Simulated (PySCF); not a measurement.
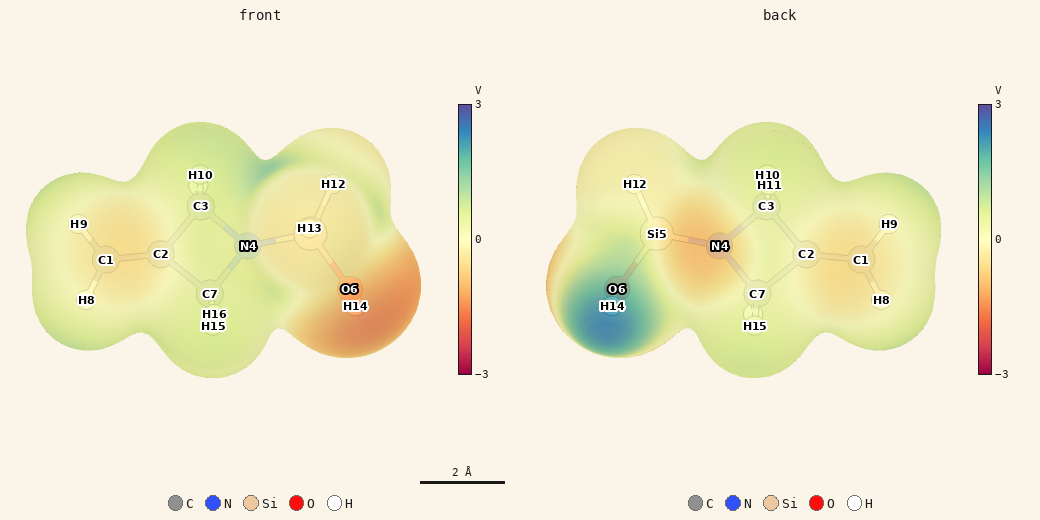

The picture shows: C₄H₉NOSi. The molecular electrostatic potential painted on the density surface at 0.002 e/bohr³, seen from the front and from behind; the colour scale runs from red (negative) to blue (positive).

Geometry: GFN2-xTB, coordinate held.

The calculation used PySCF, BP86/pcSseg-1, SCF density, gas phase, non-relativistic.

Input file:

```
{"job": {"kind": "nmr", "xc": "BP86", "basis": "pcSseg-1", "every": 1, "pop": false}, "charge": 0, "multiplicity": 1}
C      2.774523     0.413740     0.019493
C      1.496326     0.109115    -0.036862
C      0.609738    -0.902609     0.628362
N     -0.525375    -0.389411    -0.142061
Si    -2.121703    -0.178421     0.459082
O     -3.053564     0.424574    -0.727666
C      0.306125     0.638750    -0.780998
H      3.190371     1.214491    -0.568441
H      3.454116    -0.127153     0.655943
H      0.518594    -0.793432     1.712878
H      0.836406    -1.949060     0.401361
H     -2.511041    -1.524285     0.882337
H     -2.334641     0.838574     1.488546
H     -3.047144     0.028004    -1.594467
H      0.349616     0.531858    -1.870091
H      0.035679     1.670966    -0.542678
```

Launched as:

```sh
OMP_NUM_THREADS=1 python ens_run.py task.json out
```

Q: Where is the surface potential most negative and most positive?

A: The most negative region (about −1.5 V) lies over O6, the most positive (about +2.3 V) over H14. O6 is a likely acceptor of a hydrogen bond.

Cost: the BP86/pcSseg-1 NMR shielding run behind this (16 atoms in its input) took 37 s (wall time) on one thread of Arm Neoverse V1, with a peak memory of 0.63 GiB. The host was shared with other jobs.
